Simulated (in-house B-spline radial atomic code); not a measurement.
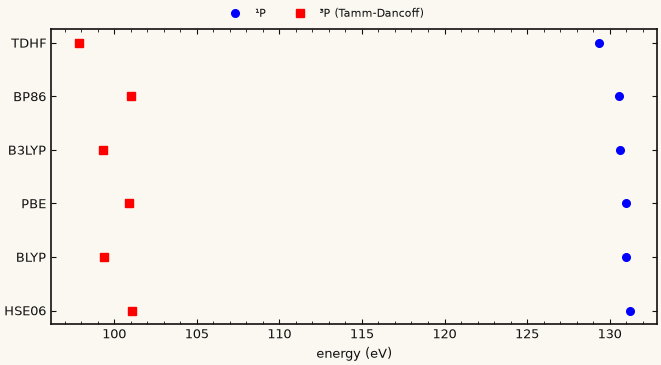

The closed-shell system Ag³⁵⁺, [Ne] 3s2. All runs are linear response, scalar-relativistic (spin-free X2C), without spin-orbit coupling, computed with an in-house B-spline radial code. The plot shows the lowest ¹P (full response) and ³P (Tamm-Dancoff) excitations, 3s→3p, by B3LYP, BLYP, BP86, HSE06, PBE and TDHF.

How do the methods compare?

Answer. The ¹P energy runs from 129.3 eV (TDHF) to 131.2 eV (HSE06), the ³P energy from 97.8 eV (TDHF) to 101.1 eV (HSE06). The gap between the two (full singlet less Tamm-Dancoff triplet) is smallest for BP86 (29.6 eV) and largest for BLYP (31.6 eV).

Time and hardware: 6 timed runs behind this took 0.3 to 0.6 s of wall time each (median 0.35 s), on one thread of Intel Xeon Platinum 8259CL (Skylake/Cascade Lake). The hosts were shared with other jobs, which can slow a run.
